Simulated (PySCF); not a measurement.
Spin–spin coupling calculation of C₂H₃F₃

- system: C₂H₃F₃ (1,1,2-trifluoroethane)
- method: PBE0/6-31G indirect spin-spin coupling, non-relativistic, gas phase (PySCF 2.14.0)

Some settings of this run were made unusual or wrong on purpose. The geometry comes from this level: GFN2-xTB. Figures and captions count atoms from 1; the log counts them from 0 in places.

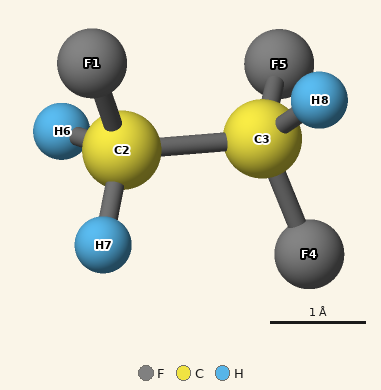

**Figure 1.** The structure (ball-and-stick view, seen at a tilt; atoms are numbered from 1 in the order of the input). Bond lengths as drawn: C–C 1.53 Å, C–F 1.35 to 1.36 Å and C–H 1.09 to 1.10 Å.

### Input file
```
{"job": {"kind": "j", "xc": "PBE0", "basis": "6-31G", "scf": {"damp": 0.9, "aux": "def2-universal-jfit", "max_cycle": 61}}, "charge": 0, "multiplicity": 1}
F      1.361280    -0.959935     0.642053
C      0.765125     0.142014     0.101141
C     -0.730417    -0.117687    -0.083834
F     -1.424178     1.030491     0.090210
F     -1.005693    -0.538744    -1.337142
H      1.245863     0.346414    -0.860502
H      0.908466     0.974597     0.797213
H     -1.111389    -0.867737     0.626295
```

The first line tells a small driver script what to run in PySCF; the rest is the geometry in Å.

Run on 1 CPU thread, shared host.

Run as:
```bash
OMP_NUM_THREADS=1 python <driver script> task.json out
```

### Log
```
final grid: 73344 points
cycle   1  E = -376.9289788133  dE =  7.024e-01  |g| = 8.037e-01  |ddm| = 2.516e+00
cycle   2  E = -376.7964668648  dE =  1.325e-01  |g| = 1.227e+00  |ddm| = 1.571e+00
cycle   3  E = -377.0508454095  dE = -2.544e-01  |g| = 2.400e-02  |ddm| = 9.225e-01
cycle   4  E = -377.0508931860  dE = -4.778e-05  |g| = 1.987e-02  |ddm| = 3.434e-02
cycle   5  E = -377.0509775698  dE = -8.438e-05  |g| = 3.281e-03  |ddm| = 1.639e-02
cycle   6  E = -377.0509792608  dE = -1.691e-06  |g| = 9.786e-04  |ddm| = 3.308e-03
cycle   7  E = -377.0509794428  dE = -1.819e-07  |g| = 1.893e-04  |ddm| = 1.001e-03
cycle   8  E = -377.0509794506  dE = -7.804e-09  |g| = 4.354e-05  |ddm| = 1.799e-04
cycle   9  E = -377.0509794508  dE = -2.552e-10  |g| = 1.891e-05  |ddm| = 4.346e-05
converged SCF energy = -377.0509794508

Indirect spin-spin couplings (Hz)
  i      j    bonds     total        FC       PSO       DSO        SD
  0 F    1 C    1   -235.294  -284.374    29.078     1.006    18.996
  0 F    2 C    2     34.782    36.614    -2.316     0.199     0.285
  0 F    3 F    3    -15.901    -9.922   -18.861    -1.180    14.062
  0 F    4 F    3    -12.743     1.240    -9.339    -0.507    -4.137
  0 F    5 H    2     57.784    51.967    10.227    -0.802    -3.608
  0 F    6 H    2     58.797    53.185    10.131    -0.821    -3.698
  0 F    7 H    3      8.398     7.736     0.599     0.633    -0.571
  1 C    2 C    1     62.317    61.939    -0.942     0.342     0.977
  1 C    3 F    2     34.341    37.568    -3.608     0.104     0.277
  1 C    4 F    2     30.747    29.028     0.109     0.080     1.530
  1 C    5 H    1    168.098   166.878    -0.017     1.199     0.038
  1 C    6 H    1    166.272   165.036     0.024     1.191     0.021
  1 C    7 H    2      1.174     1.111     0.035    -0.005     0.034
  2 C    3 F    1   -299.941  -306.939    -6.465     1.280    12.184
  2 C    4 F    1   -304.564  -307.646    -9.542     1.290    11.334
  2 C    5 H    2     -5.200    -5.427     0.045     0.106     0.075
  2 C    6 H    2     -1.069    -1.329     0.055     0.134     0.072
  2 C    7 H    1    196.820   195.496    -0.297     1.554     0.068
  3 F    4 F    2    338.262   110.429   137.301    -0.188    90.720
  3 F    5 H    3     -0.439     0.318     0.296    -0.787    -0.267
  3 F    6 H    3      4.814     4.827     0.061     0.654    -0.727
  3 F    7 H    2     60.977    63.641     1.698    -0.595    -3.766
  4 F    5 H    3     13.501    13.579    -0.051     0.620    -0.646
  4 F    6 H    3     21.579    22.885     0.640    -1.813    -0.133
  4 F    7 H    2     63.337    66.199     1.425    -0.561    -3.726
  5 H    6 H    2    -16.395   -15.984     0.975    -1.895     0.509
  5 H    7 H    3      4.229     5.765     0.998    -2.551     0.017
  6 H    7 H    3     -0.676    -0.146     0.578    -1.141     0.033
```

### What the run reported

```json
{"quantity": "outcome", "value": "converged"}
{"quantity": "total energy", "value": "−377.050979 hartree"}
{"quantity": "HOMO", "value": "−9.58 eV"}
{"quantity": "LUMO", "value": "1.95 eV"}
{"quantity": "dipole moment", "value": "1.13 D"}
{"quantity": "wall time", "value": "11 s"}
{"quantity": "peak memory", "value": "0.57 GiB"}
```

### Diagnosis

Some settings of this run were drawn to be unusual or wrong. It converged; results that depend on the unusual settings are not reference values.
